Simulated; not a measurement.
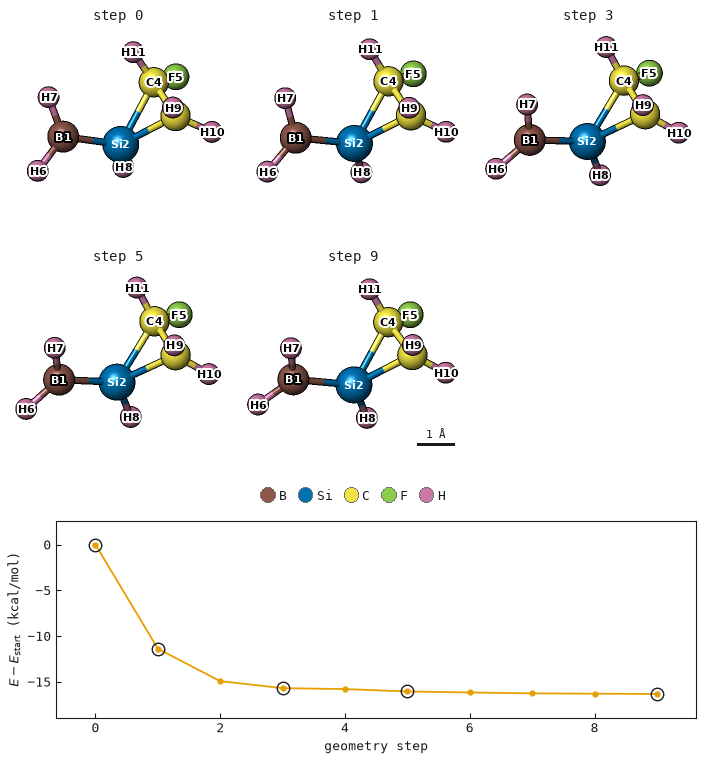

Frames of a relaxation of C2H6BFSi (coarse preliminary run), marked on the history of the run. A ball-and-stick model, seen from a free direction.

The start comes from a force field.

These are results of an electronic-structure code, RKS PBE-D4/def2-SVP, not measurements. Settings: force threshold 0.03 eV/Å; at most 200 steps.

What happens along the run?

The energy falls by 16.3 kcal/mol in 9 geometry steps. The largest force component goes from 2.6 to 0.022 eV/Å. The atom that moves furthest after the best rigid fit is an H atom (0.69 Å). Largest moves by element: H 0.69 Å, B 0.15 Å, F 0.10 Å, C 0.08 Å, Si 0.07 Å. Near-neighbour distances that change, for instance: C–Si 1.867 → 1.940 Å, B–Si 1.873 → 1.939 Å, H–Si 1.438 → 1.496 Å, C–H 1.151 → 1.103 Å. Bond angles that change, for instance: C–Si–H 120.9° → 109.6°, F–C–H 119.9° → 112.3°, Si–C–F 111.2° → 117.0°. Among other motions, torsion angles change about B–Si by about 45°. The run took 13 s on 4 threads of Arm Neoverse V1, with other jobs on the host. From step 0 to 1: an H atom moves most (0.20 Å), energy −11.4 kcal/mol. From step 1 to 3: an H atom moves most (0.39 Å), energy −4.31 kcal/mol. From step 3 to 5: an H atom moves most (0.12 Å), energy −0.36 kcal/mol. From step 5 to 9: an H atom moves most (0.21 Å), energy −0.27 kcal/mol.

```tsv
step	E − E(0), kcal/mol	largest force component, eV/Å
0	0.00	2.6451
1	-11.38	1.0916
2	-14.93	0.3996
3	-15.69	0.2817
4	-15.79	0.3825
5	-16.05	0.2381
6	-16.16	0.1070
7	-16.26	0.0725
8	-16.30	0.0759
9	-16.32	0.0225
```
